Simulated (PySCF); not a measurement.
# Run report: O³⁺, atomic calculation

- system: O³⁺, configuration 1s2 2s2 2p1, multiplicity 2.
- method: unrestricted LDA, x2c-TZVPPall, spin-free X2C-1e, Gaussian nucleus (PySCF)

### Results in brief

```
      quantity                      value
       outcome                  converged
  total energy         −70.720841 hartree
          ⟨S²⟩                      0.751
          ⟨L²⟩                       2.00
SCF iterations                          5
      hardware  1 CPU thread, shared host
```

### Input
```python
from pyscf import gto, scf, dft, mp, cc
import basis_set_exchange as bse
mol = gto.M(atom="O 0 0 0", charge=3, spin=1, symmetry="D2h",
            basis=gto.basis.parse(bse.get_basis("x2c-TZVPPall", elements=["O"], fmt="nwchem")),
            nucmod="G")
mf = dft.UKS(mol, xc="LDA,VWN").sfx2c1e()
mf.irrep_nelec = {'Ag': (2, 2), 'B2u': (1, 0)}
mf.kernel()
```

The script is an equivalent of what the driver set up; the driver started from orbitals of its own, so the log can be shorter than this script's would be, and it computed the properties (radii, ⟨L²⟩, response) afterwards. It held the occupations shell by shell, which the script's counts by irreducible representation don't always enforce.

### Log (extracts)
```
damping factor = 0
level_shift factor = 0
DIIS = <class 'pyscf.scf.diis.CDIIS'>
diis_start_cycle = 1
diis_space = 10
diis_damp = 0
SCF conv_tol = 1e-09
SCF conv_tol_grad = None
number electrons alpha = 3  beta = 2
XC functionals = LDA,VWN
    P. A. M. Dirac.,  Math. Proc. Cambridge Philos. Soc. 26, 376 (1930)
    F. Bloch.,  Z. Phys. 57, 545 (1929)
    S. H. Vosko, L. Wilk, and M. Nusair.,  Can. J. Phys. 58, 1200 (1980)
cycle= 1 E= -70.7208242001439  delta_E= -0.00454  |g|= 0.0217  |ddm|= 0.0483
cycle= 2 E= -70.7208403508139  delta_E= -1.62e-05  |g|= 0.00205  |ddm|= 0.00492
cycle= 3 E= -70.7208406709602  delta_E= -3.2e-07  |g|= 0.000122  |ddm|= 0.000889
cycle= 4 E= -70.7208406740548  delta_E= -3.09e-09  |g|= 8.36e-06  |ddm|= 9.05e-05
cycle= 5 E= -70.7208406740707  delta_E= -1.59e-11  |g|= 2.21e-08  |ddm|= 5.71e-06
converged SCF energy = -70.7208406740707  <S^2> = 0.75057629  2S+1 = 2.0005762
```

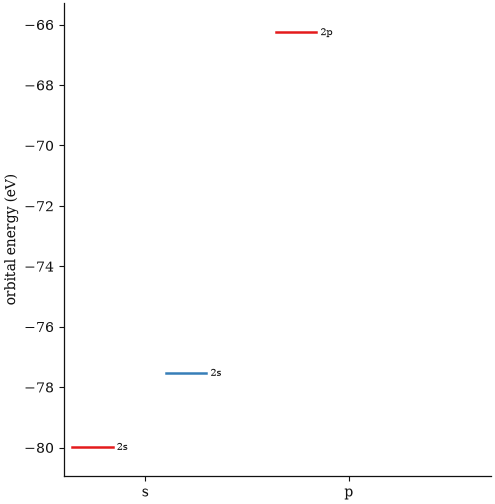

Orbital energies of the mean field, from the top down to −80.0 eV, by angular momentum, α spin at the left of each column and β at the right; ×n counts the orbitals under one label. The highest filled orbital is 2p α at −66.3 eV, the lowest empty one p α at −65.9 eV.
